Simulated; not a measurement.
```yaml
crystal:
  lattice:
    - [2.53311, 0.00000, 0.00000]
    - [0.00000, 2.53311, 0.00000]
    - [0.00000, 0.00000, 17.60116]
  atoms:
    - { symbol: Fe, position: [0.00000, 0.00000, 0.89977] }
    - { symbol: Fe, position: [0.50000, 0.50000, 0.39977] }
    - { symbol: Fe, position: [0.00000, 0.00000, 0.10023] }
    - { symbol: Fe, position: [0.50000, 0.50000, 0.60023] }
    - { symbol: Co, position: [0.00000, 0.00000, 0.70263] }
    - { symbol: Co, position: [0.50000, 0.50000, 0.20263] }
    - { symbol: Co, position: [0.00000, 0.00000, 0.29737] }
    - { symbol: Co, position: [0.50000, 0.50000, 0.79737] }
    - { symbol: Co, position: [0.00000, 0.00000, 0.50000] }
    - { symbol: Co, position: [0.50000, 0.50000, 0.00000] }
```

Space group I4/mmm; a structure generated by program, which may or may not match a known phase; spin-polarised.

The calculation used an electronic-structure code, DFT PBE, scalar-relativistic, plane waves, PAW.

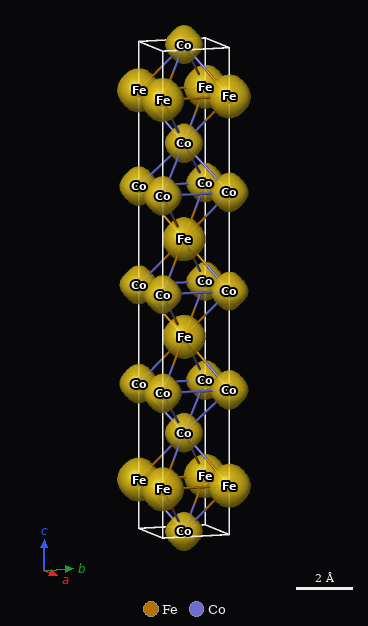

Fe2Co3. Isosurfaces of the magnetisation density (up minus down) at +0.3 (yellow) and −0.3 e/Å³ (cyan), seen slightly off an axis. Sticks mark near contacts.

The density is the valence pseudo-density of a PAW calculation; it isn't the true density close to the nuclei.

**Which atoms carry the moments, and with what signs?**

The largest spin moments sit on Fe: +2.6 μB (×4); Co: +1.7 μB (×6) in one cell of 10 atoms: parallel moments (a ferromagnetic arrangement) in this solution. The cell of the calculation (5 atoms) carries 10.0 μB of net spin moment. Only one sign reaches the isovalue.

A run of the calculation behind this (5 atoms in its input, 2 SCF iterations) took 2.6 min (wall time) on 4 threads of Arm Neoverse V1, with a peak memory of 2.7 GiB. Launch command: `dft run input.yaml --threads 4 --pin off --max-ram 8192MiB --backend cpu --events-out ev --progress --plain --runs-dir out`. The host was shared with other jobs. The program was a development build.
